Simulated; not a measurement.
Single-point calculation, with input and output: HfO$_{2}$

- system: HfO$_{2}$ (3 atoms in the cell)
- method: DFT, r2SCAN, plane waves, PAW, no spin polarisation

The structure was made by a generator, so it may or may not be a known phase. Some settings of this run were made unusual or wrong on purpose.

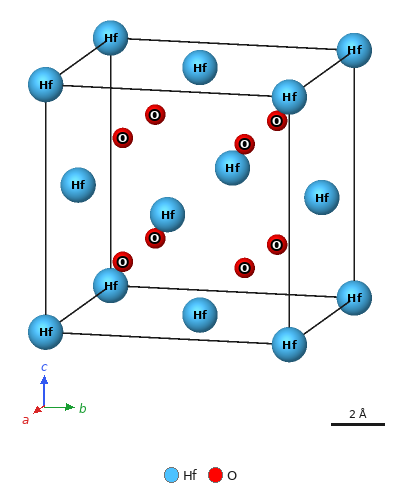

Figure 1. The structure as given in the input (ball-and-stick view of the cell 4 times as large as that of the calculation, set on its symmetry axes, seen slightly off an axis). An atom can appear more than once, as a periodic image.

**Input**
```yaml
crystal:
  lattice:
    - [0.0, 4.81659192, 4.81659192]
    - [4.81659192, 0.0, 4.81659192]
    - [4.81659192, 4.81659192, 0.0]
  atoms:
    - { symbol: Hf, position: [0.0, 0.0, 0.0] }
    - { symbol: O, position: [0.75, 0.75, 0.75] }
    - { symbol: O, position: [0.25, 0.25, 0.25] }
basis:
  ecutwfc: 500
kpoints:
  mp_grid: { grid: [8, 8, 8] }
hamiltonian:
  xc: r2scan
scf:
  occupations: { method: gaussian, width: 0.02 }
  max_iter: 80
output:
  forces: true
  eigenvalues: true
  stress: true
```

Hardware: 1 thread of Arm Neoverse N1, 60 GiB of memory available, shared host.

Run as:
```bash
dft run input.yaml --threads 1 --pin off --max-ram 2560MiB --backend cpu --events-out ev --progress --plain --runs-dir out
```

**The program's output**
```
Engine: dft, aarch64-unknown-linux-gnu
Pseudopotentials: kind: paw
Pseudopotential: Hf, paw, valence charge 26, recommended cutoff 500 eV (meta_gga), Hf.paw
Pseudopotential: O, paw, valence charge 6, recommended cutoff 500 eV (meta_gga), O.paw
Functional definition: r2SCAN
  parameter k0 = 0.174
  parameter k1 = 0.065
  parameter a1 = 4.9479
  exchange = r2scan_x(k0 = k0, k1 = k1, a1 = a1)
  correlation = r2scan_c
Crystal: 3 atoms, lattice volume = 223.486 Å³
Basis set: ecut = 500 eV, 5769 PW (Γ), exchange–correlation on 200×200×200 points (64 copies of the dense FFT grid, shifted against one another)
Bands: 23, of which v1, the nominal top of the filled ones, is band 19 counted from 1 (18 counted from 0)
Symmetry: 48 space group operations
Space group: Fm-3m (ITA 225), of the structure as read, at distance tolerance 6.1e-5 Å
k-points: 29 of 512
Non-local potential: Hf, projectors of the file, l = 0: 3, l = 1: 2, l = 2: 2, l = 3: 3
Non-local potential: O, projectors of the file, l = 0: 2, l = 1: 2, l = 2: 1
PAW form: soft (Blöchl's): semilocal exchange-correlation on the pseudo side does not see the compensation charge
PAW frozen core: Hf, regenerated for the run's functional (the file was generated under x = pbe(κ = 0.804, μ = 0.2195149727645171), c = pbe(β = 0.06672455060314922))
PAW frozen core: O, regenerated for the run's functional (the file was generated under x = pbe(κ = 0.804, μ = 0.2195149727645171), c = pbe(β = 0.06672455060314922))
PAW one-centre angular grid: Hf, 974 points (default); XC on 160 Gauss nodes
PAW one-centre angular grid: O, 302 points (default); XC on 160 Gauss nodes
Initial density: superposition of atomic densities (neutral atoms: chi_scale 0, normalization atom), corrected by the library's trained network
Initial wavefunctions: pseudopotential atomic-orbital guess
Functional: x = r2scan, c = r2scan; τ floored in thin density (d = 2e-4 eV/Å³)
SCF iter   1: F=—  HF=-16851.599942 eV  |F-HF|=—  |Δ(HF+E_count)|=         —  Δρ=2.84e-2  dr2=5.07e0  dr2_τ=3.08e-1  ethr=1.77e-3  ⟨swp⟩=5.0  Hψ=2563  notcnv=0
preconditioner: auto → Resta (q_TF=auto, 2.031 Å⁻¹)  ε∞=2.8  [insulator: Δε(μ)=0.041 eV  Ē_g=10.208 eV  σ=0.020 eV  W_gap=0.86  n_scr=26 (ndim 8)  ℏωp=13.6 eV  f_vac=0.477  D(μ)=1.32/eV (n_scr^D=0)  ε∞_Penn≈2.8  vacuum switching on, ρ_ref=7.6e-3 e/Å³]
SCF iter   2: F=—  HF=-16872.314829 eV  |F-HF|=—  |Δ(HF+E_count)|=    2.07e1  Δρ=3.04e-1  dr2=5.39e2  dr2_τ=2.68e1  ethr=1.77e-3  ⟨swp⟩=3.0  Hψ=1443  notcnv=0  defer=1  recentre
SCF iter   3: F=—  HF=-16851.490878 eV  |F-HF|=—  |Δ(HF+E_count)|=    2.08e1  Δρ=1.41e-2  dr2=1.43e0  dr2_τ=6.72e-3  ethr=1.77e-3  ⟨swp⟩=4.5  Hψ=2497  notcnv=0
SCF iter   4: F=—  HF=-16851.482554 eV  |F-HF|=—  |Δ(HF+E_count)|=   8.32e-3  Δρ=5.13e-3  dr2=1.77e-1  dr2_τ=4.62e-3  ethr=1.77e-3  ⟨swp⟩=1.8  Hψ=747  notcnv=0
SCF iter   5: F=—  HF=-16851.525239 eV  |F-HF|=—  |Δ(HF+E_count)|=   4.27e-2  Δρ=8.82e-3  dr2=3.42e-1  dr2_τ=1.56e-2  ethr=4.65e-4  ⟨swp⟩=4.4  Hψ=1396  notcnv=0
SCF iter   6: F=—  HF=-16851.530025 eV  |F-HF|=—  |Δ(HF+E_count)|=   4.79e-3  Δρ=3.79e-3  dr2=6.15e-2  dr2_τ=6.51e-4  ethr=4.65e-4  ⟨swp⟩=2.3  Hψ=892  notcnv=0
SCF iter   7: F=—  HF=-16851.540157 eV  |F-HF|=—  |Δ(HF+E_count)|=   1.01e-2  Δρ=1.35e-3  dr2=3.57e-3  dr2_τ=3.45e-4  ethr=1.62e-4  ⟨swp⟩=3.8  Hψ=1196  notcnv=0
SCF iter   8: F=—  HF=-16851.543023 eV  |F-HF|=—  |Δ(HF+E_count)|=   2.87e-3  Δρ=1.38e-3  dr2=4.89e-3  dr2_τ=2.61e-4  ethr=9.39e-6  ⟨swp⟩=3.1  Hψ=1195  notcnv=0
SCF iter   9: F=—  HF=-16851.543387 eV  |F-HF|=—  |Δ(HF+E_count)|=   3.64e-4  Δρ=1.21e-3  dr2=4.97e-3  dr2_τ=1.94e-4  ethr=9.39e-6  ⟨swp⟩=1.7  Hψ=712  notcnv=0
SCF iter  10: F=—  HF=-16851.543412 eV  |F-HF|=—  |Δ(HF+E_count)|=   2.46e-5  Δρ=2.53e-4  dr2=1.17e-4  dr2_τ=1.08e-5  ethr=9.39e-6  ⟨swp⟩=1.8  Hψ=725  notcnv=0
SCF iter  11: F=—  HF=-16851.543456 eV  |F-HF|=—  |Δ(HF+E_count)|=   4.46e-5  Δρ=5.22e-5  dr2=1.71e-5  dr2_τ=1.69e-6  ethr=3.08e-7  ⟨swp⟩=2.0  Hψ=1220  notcnv=0
SCF iter  12: F=—  HF=-16851.543410 eV  |F-HF|=—  |Δ(HF+E_count)|=   4.61e-5  Δρ=8.92e-6  dr2=1.48e-7  dr2_τ=2.66e-8  ethr=4.51e-8  ⟨swp⟩=2.3  Hψ=1029  notcnv=0
SCF iter  13: F=-16851.543410 eV  HF=-16851.543410 eV  |F-HF|=3.78e-9  |Δ(HF+E_count)|=   2.46e-7  Δρ=1.98e-6  dr2=1.09e-8  dr2_τ=3.68e-10  ethr=2.63e-10  ⟨swp⟩=8.6  Hψ=3332  notcnv=0
the search or the solves at the SCF's close seem to have found levels that the self-consistency loop had missed (the run counts 3). By its estimate they hold under 1e-12 electrons; where the run keeps them, the occupations were computed again with them
SCF 1 converged in 13 iterations: F = -16851.543410 eV  dr2 = 1.09e-8
  greatest PAW one-centre occupation: 0.999 electrons in one spin orbital (limit 2), on the Hf atom at site 0 (counted from 0), in its partial waves of l = 3
```

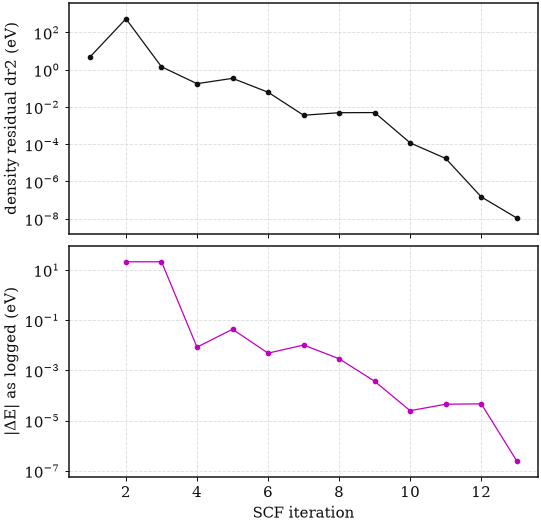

Figure 2. Convergence of the self-consistent field: density residual dr2 and size of the energy change against the SCF iteration. The residual comes down, with one marked jump up, by a factor of about 100, at step 2.

```
SCF converged after 13 iterations
Free energy (F): -16851.543410 eV
Harris-Foulkes:  -16851.543410 eV  (|F-HF|=3.78e-9)
Internal energy: -16851.542589 eV  (E = F + TS)
E sigma→0 (E₀):  -16851.542999 eV
Entropy (-TS):   -0.000822 eV (-0.274 meV/atom)
Fermi energy:    -2.687833 eV
--- Per-component energies (eV) ---
  E_band       = -734.106765
  E_kinetic    = 740.845740
  E_local      = -10305.895632  (includes V_loc(G=0)·N_el)
  E_nonlocal   = -1153.350334
  E_hartree    = 4539.729900
  E_xc         = -412.279815
  E_vxc        = -483.330359  (∫ρ·V_xc dr)
  E_paw        = -7265.022233  (= ΣΔE_a)
  E_vpaw       = 1357.525230  (= ΣTr[D̂ρ^β])
  E_aug_tail   = 0.001831  (compensation charges beyond the density's cutoff)
  E_vtau       = 30.636668  (kinetic-family band-sum trace: ∫τ·v_τ [+ j·A + Jᵃ·Aᵃ] dr)
  E_ewald      = -2995.829686
  E_core_change = 0.257640  (= ΣΔE_core)
  E_smearing   = -0.000822  (= −TS)
  E_closure    = 0.000000  (closes the sum)
  Σ components = -16851.543410   (vs F -16851.543410, Δ=0.00e0)
--- Forces (eV/Å), atoms counted from 1 ---
  atom   1  Hf    -0.00000000     0.00000000    -0.00000000
  atom   2  O     -0.00000000     0.00000000     0.00000000
  atom   3  O     -0.00000000     0.00000000     0.00000000
  max |Σ_I F_I| component: 3.18e-18 eV/Å
--- Stress (GPa, compression-positive) ---
       -4.805029       0.000000       0.000000
       -0.000000      -4.805029       0.000000
       -0.000000       0.000000      -4.805029
  P = ⅓ Tr σ = -4.8050 GPa (-48.050 kbar)
--- Band table (eV; the first three rows and the last of 29) ---
  k-point 0: bands = ["-69.9873", "-37.7607", "-37.7607", "-37.7607", "-18.4869", "-18.4778", "-18.4245", "-18.4245", "-18.4245", "-18.4082", "-18.4082", "-18.4082", "-18.3861", "-3.4412", "-3.0384", "-3.0384", "-3.0384", "-2.7390", "-2.7390", "-2.7390", "-2.1728", "-2.1728", "-2.1728"]
  k-point 1: bands = ["-69.9873", "-37.7607", "-37.7607", "-37.7607", "-18.4865", "-18.4781", "-18.4245", "-18.4245", "-18.4245", "-18.4082", "-18.4082", "-18.4082", "-18.3862", "-3.4731", "-3.0283", "-3.0283", "-3.0151", "-2.7477", "-2.7477", "-2.6850", "-2.1974", "-2.1793", "-2.1793"]
  k-point 2: bands = ["-69.9873", "-37.7607", "-37.7607", "-37.7607", "-18.4855", "-18.4789", "-18.4245", "-18.4245", "-18.4244", "-18.4082", "-18.4082", "-18.4082", "-18.3863", "-3.5362", "-3.0017", "-3.0017", "-2.9500", "-2.7696", "-2.7696", "-2.5705", "-2.2622", "-2.1973", "-2.1973"]
  k-point 28: bands = ["-69.9873", "-37.7607", "-37.7607", "-37.7607", "-18.4820", "-18.4820", "-18.4245", "-18.4244", "-18.4244", "-18.4082", "-18.4082", "-18.4082", "-18.3865", "-3.6594", "-2.9347", "-2.8650", "-2.8650", "-2.8353", "-2.7007", "-2.3581", "-2.3552", "-2.3552", "-2.2498"]
```

**What the run reported**

| quantity | value |
| --- | --- |
| outcome | converged |
| space group (tolerance 0.01 Å) | Fm-3m (225) |
| electrons treated | 38 |
| free energy | −16851.5434 eV |
| Fermi energy | −2.688 eV |
| gap on the k-point mesh | none (metallic) |
| pressure | −4.81 GPa |
| largest force (length of the vector) | under 0.001 eV/Å |
| wall time | 60 s |
| peak memory | 1 GiB |

**What went wrong**

This input holds a deliberate fault: a lattice typed in bohr (`crystal.lattice`). Numbers in bohr are read as ångström, so the cell is 1.89 times too large and the atoms hardly bond. The run converged all the same; its numbers are those of the faulty input and shouldn't be used.
